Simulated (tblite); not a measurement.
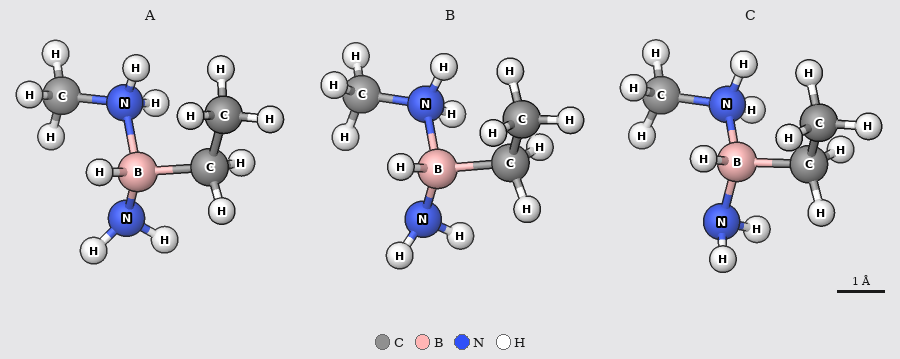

3 geometries from one relaxation of C₃H₁₃BN₂, in shuffled order. The picture is a ball-and-stick view, seen from a free direction.

Level of theory: GFN2-xTB geometry optimisation, gas phase (tblite). 

Question: Put them in the order of the run, from the start to the converged end.

Answer: C, B, A. They are steps 0, 28, 118, at +0.517 eV, +0.032 eV relative to the last. Over 118 geometry steps the energy falls by 0.517 eV. An H atom moves most after the best rigid fit: 0.96 Å. Largest moves by element: H 0.96 Å, N 0.25 Å, C 0.25 Å, B 0.24 Å. Near-neighbour distances that change, for instance: B–N 1.551 → 1.714 Å, H–N 1.065 → 1.009 Å, H–N 1.043 → 1.007 Å, B–N 1.526 → 1.491 Å. Among the angles between lasting bonds that change: N–B–N 110.4° → 102.4°, B–N–H 108.5° → 116.0°, C–B–H 107.7° → 115.2°. Among other motions, groups turn about B–C by about 25°.

Cost: the GFN2-xTB geometry optimisation behind this (19 atoms in its input) took 0.97 s of wall time on one thread of Arm Neoverse N1, with a peak memory of 0.18 GiB. The host was shared with other jobs.
